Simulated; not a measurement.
# One crystal, many levels of theory: HfSeS (1T monolayer (Janus)), part 2 of 2

Wanted: a ladder of band gaps for HfSeS (1T monolayer (Janus)), from density functionals to G0W0.

Density functionals, hybrids and G0W0, plane waves, PAW. Known limits of the many-body steps: finite bands, screening cutoff and k mesh; no spin-orbit coupling in G0W0; screening cutoff under 40 eV in some runs; crude mesh.

So far. Step 5 (PBE0 on the 6×6×1 mesh): Over mesh and listed points the gap is 2.266 eV, from k = Γ to k = (0.500, 0.000, 0.000). The least direct gap found is 3.151 eV, at k = Γ. PBE0 against HSE06: 2.266 − 1.600 = +0.666 eV, with the same mesh, files and cutoff, and both edges at the same k points. Step 6 (G0W0@PBE, 6×6×1 mesh, 677 empty bands, screening to 90 …): Over 6 of 7 irreducible mesh points the G0W0 gap is 1.892 eV, from k = Γ to k = (0.000, -0.500, 0.000).

In doubt: masses and optical values from hybrid runs of this build are listed as unsure (step 7), which bears on the screening that GW takes from such a start.

### 7. G0W0@HSE06, 6×6×1 mesh, 314 empty bands, screening to 54 eV, PAW set soft_1 files

This step: G0W0 on HSE06, plane waves, PAW; PAW set soft_1.

input.yaml reads:

```yaml
crystal:
  lattice:
    - [3.7179336026, 0.0, 0.0]
    - [-1.8589668013, 3.2198249494, 0.0]
    - [0.0, 0.0, 29.2]
  atoms:
    - { symbol: Hf, position: [0.0, 0.0, 0.5040334804] }
    - { symbol: S, position: [0.3333333333, 0.6666666667, 0.5515380749] }
    - { symbol: Se, position: [0.6666666667, 0.3333333333, 0.4484619251] }
  periodic: [true, true, false]
kpoints:
  mp_grid: { grid: [6, 6, 1] }
hamiltonian:
  xc: hse06
  pseudopotentials: { kind: paw, paw: { folder: soft_1 } }
scf:
  occupations: { method: fixed }
gw:
  n_empty_bands: 314
  ecut_chi: 54.0
  qp_bands: [v2, c2]
  qp_kpoints: band_edges
  screening: { model: contour_deformation }
```

Started as:

```
$ dft run input.yaml --threads 4 --pin off --max-ram 17510MiB --backend cpu --events-out ev --progress --plain --runs-dir out
```

Numbers of over 12 decimals in the logs are rounded to 6 here.

Output:

```text
[...]
Crystal: 3 atoms, lattice volume = 349.556 Å³
Basis set: ecut = 420 eV, 6865 PW (Γ)
Bands: 29, of which v1, the nominal top of the filled ones, is band 24 counted from 1 (23 counted from 0)
Symmetry: 6 space group operations
[...]
k-points: 7 of 36 (time reversal used)
[...]
1    25     -4.0706    -9.9589    -3.8576   -14.4111  0.7689    -3.4670    -3.4760  root
     1    26     -3.0990   -10.7482    -4.1894   -15.5421  0.7519    -2.4856    -2.4945  root
[...]
6    23     -8.7532   -17.6383     2.3745   -15.0963  0.7393    -8.9216    -8.9208  root
     6    24     -8.5930   -17.7499     2.1503   -15.4695  0.7384    -8.7237    -8.7232  root
     6    25     -3.1367    -9.7316    -4.3975   -14.6787  0.7582    -2.5791    -2.5871  root
     6    26     -2.5058   -10.6103    -4.3295   -15.5335  0.7457    -1.8999    -1.9121  root
[key lines of the parts left out:]
Free energy (F): -22100.323764 eV
Fermi energy:    -6.390275 eV
```

Elapsed: 6.2 min, on 4 threads of Arm Neoverse V2, shared host; peak memory 5.1 GiB.

This step gave:

| Quantity | Value |
| --- | --- |
| bands summed | 338 |
| plane waves in the screening matrix | 299 |
| G0W0 gap over the corrected points | 2.276 eV |
| k of the valence top | 0, 0, 0 |
| k of the conduction bottom | 0, -0.5, 0 |
| starting gap on the mesh | 1.600 eV |
| Z at the valence top | 0.7730 |
| Z at the conduction bottom | 0.7741 |
| least direct G0W0 gap over the corrected points | 3.185 eV |

Over 6 of 7 irreducible mesh points the G0W0 gap is 2.276 eV, from k = Γ to k = (0.000, -0.500, 0.000). The HSE06 gap of this run on the mesh is 1.600 eV. The two states that bound the G0W0 gap lie that far apart at the start, so the correction of the gap is 2.276 − 1.600 = +0.676 eV. G0W0@HSE06 against G0W0@PBE with 338 bands (a further run, in the table below): 2.276 − 1.794 = +0.482 eV, with the same mesh, files and cutoffs, and both edges at the same k points.

### 8. The ladder

Each gap is the least one over the points named; times are wall times on shared hosts, not benchmarks. A G0W0 time includes the run's own self-consistent start. Runs with listed points see these and the mesh alone, so an edge that moves elsewhere is missed. Rows marked * are further runs, not shown as steps, whose inputs differ from the G0W0 step on the same start in the columns given; solver thresholds can differ too. Symmetry makes (0.500, 0.000, 0.000) and (0.000, -0.500, 0.000) one point.

```tsv
level	mesh	files, cutoff	bands summed, screening	points	gap (eV)	valence top	conduction bottom	least direct gap (eV)	time
PBE	6×6×1	soft_1 PAW, 420 eV	-	mesh and path	0.853	Γ	(0.500, 0.000, 0.000)	1.620	5 s
PBE+SOC	9×9×1	soft_1 PAW, 420 eV	-	mesh and path	0.735	Γ	(0.500, 0.000, 0.000)	1.468	42 s
HSE06	6×6×1	soft_1 PAW, 420 eV	-	mesh and listed points	1.600	Γ	(0.500, 0.000, 0.000)	2.482	68 s
PBE0	6×6×1	soft_1 PAW, 420 eV	-	mesh and listed points	2.266	Γ	(0.500, 0.000, 0.000)	3.151	73 s
G0W0@PBE*	6×6×1	soft_1 PAW, 420 eV	135, 27 eV	6 of 7 irreducible mesh points	1.762	Γ	(0.000, -0.500, 0.000)	2.663	28 s
G0W0@PBE*	6×6×1	soft_1 PAW, 420 eV	338, 54 eV	6 of 7 irreducible mesh points	1.794	Γ	(0.000, -0.500, 0.000)	2.666	2.3 min
G0W0@PBE	6×6×1	soft_1 PAW, 420 eV	701, 90 eV	6 of 7 irreducible mesh points	1.892	Γ	(0.000, -0.500, 0.000)	2.755	12 min
G0W0@PBE*	9×9×1	soft_1 PAW, 420 eV	338, 54 eV	8 of 12 irreducible mesh points	1.896	Γ	(0.000, 0.444, 0.000)	2.745	8.4 min
G0W0@PBE*	3×3×1	soft_1 PAW, 420 eV	338, 54 eV	all 3 irreducible mesh points	1.545	Γ	(0.000, 0.333, 0.000)	2.265	36 s
G0W0@HSE06	6×6×1	soft_1 PAW, 420 eV	338, 54 eV	6 of 7 irreducible mesh points	2.276	Γ	(0.000, -0.500, 0.000)	3.185	6.2 min
```

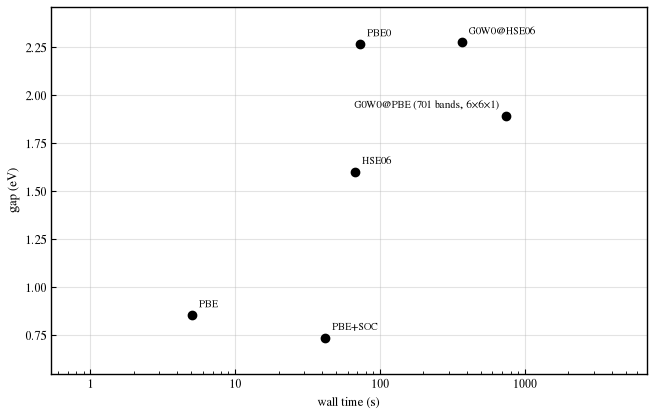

Gap against wall time for the runs shown as steps.

### 9. Results

```json
{"PBE, over mesh and path": "0.853 eV", "PBE+SOC, over mesh and path": "0.735 eV", "HSE06, over mesh and listed points": "1.600 eV", "PBE0, over mesh and listed points": "2.266 eV", "G0W0@PBE (701 bands, 6×6×1), over 6 of 7 irreducible mesh points": "1.892 eV", "G0W0@HSE06, over 6 of 7 irreducible mesh points": "2.276 eV", "known limits": "finite bands, screening cutoff and k mesh; no spin-orbit coupling in G0W0; screening cutoff under 40 eV in some runs; crude mesh"}
```

What this shows: The rows run from 0.735 eV (PBE+SOC) to 2.276 eV (G0W0@HSE06). They differ in mesh, bands and screening cutoff of G0W0 and the points over which the gap was sought as well as in level, so only pairs that share these are like for like. HSE06 against PBE: 1.600 − 0.853 = +0.747 eV, with the same mesh, files and cutoff, and both edges at the same k points. PBE0 against HSE06: 2.266 − 1.600 = +0.666 eV, with the same mesh, files and cutoff, and both edges at the same k points. G0W0@HSE06 against G0W0@PBE with 338 bands: 2.276 − 1.794 = +0.482 eV, with the same mesh, files and cutoffs, and both edges at the same k points. G0W0@PBE (701 bands, 6×6×1) moves the gap of its own start on the mesh by 1.892 − 0.854 = +1.038 eV, between the same two levels. Both edges that PBE shows over mesh and path lie at k points where levels were corrected. Levels at other points were not corrected, so a lower G0W0 gap elsewhere in the zone is not ruled out. G0W0@HSE06 moves the gap of its own start on the mesh by 2.276 − 1.600 = +0.676 eV, between the same two levels. Both edges that HSE06 shows over mesh and listed points lie at k points where levels were corrected. Levels at other points were not corrected, so a lower G0W0 gap elsewhere in the zone is not ruled out. What spin-orbit coupling does to the G0W0 levels was not computed, so no sum with the G0W0 gap is formed. For G0W0@PBE: from 135 bands and 27 eV to 701 bands and 90 eV the gap moves by 1.892 − 1.762 = +0.130 eV (rung by rung 1.762, 1.794, 1.892 eV); bands and screening cutoff rise together, so their parts are not told apart. A line in one over the bands through the two highest rungs gives 1.892 + (1.892 − 1.794) × 338 / (701 − 338) = 1.983 eV, and through the pair below 1.794 + (1.794 − 1.762) × 135 / (338 − 135) = 1.815 eV. The two differ by 0.168 eV, not under the 0.030 eV asked, so the law does not hold well over these rungs and the limit is not known. The other G0W0 rows are shown at one basis each (338 bands), so their distance from the limit is not known here. With the 9×9×1 mesh in place of the 6×6×1 mesh and all else as in the G0W0@PBE row with 338 bands, the gap differs by 1.896 − 1.794 = +0.102 eV, and that of the start by 0.881 − 0.854 = +0.027 eV; an edge lies at another k point, so this need not be the shift of one pair of states. With the 3×3×1 mesh in place of the 6×6×1 mesh and all else as in the G0W0@PBE row with 338 bands, the gap differs by 1.545 − 1.794 = −0.249 eV, and that of the start by 0.937 − 0.854 = +0.083 eV; an edge lies at another k point, so this need not be the shift of one pair of states. For the further run with 338 bands on the 6×6×1 mesh, the program warns: eigensolver not converged. For the further run with 338 bands on the 9×9×1 mesh, the program warns: eigensolver not converged. For the further run with 338 bands on the 3×3×1 mesh, the program warns: eigensolver not converged. The G0W0 runs are scalar-relativistic. G0W0 is shown with one set of atomic data (soft_1 PAW), so the error from the files is not known here. A screening cutoff under 40 eV is crude: G0W0@PBE with 135 bands at 27 eV. The 3×3×1 mesh is crude for this cell: the images of its supercell lie only 11 Å apart. Failed or unusable runs of this series, left out of the table: G0W0@PBE (6×6×1 mesh, soft_1 PAW files, 420 eV, 1245 empty bands) reached its time limit after 25 min.

[Paths, hosts, dates, memory and timing lines, banners, echoed tables and standing remarks are left out of the program output.]

[Logs are printed without paths, hosts, clocks, repeated set-up lines and the standing remarks that a program may print on its own settings, such as how far it seeks lower states.]

[Runs of the session that timed out or met a known fault of the program may be left out.]

[Cells called generated may have been cut or substituted from an entry of the Crystallography Open Database or the Materials Project.]

[Hosts, paths, dates, database ids (printed as entryN), source tags and the programs' standing remarks are cut or masked in the printed files.]
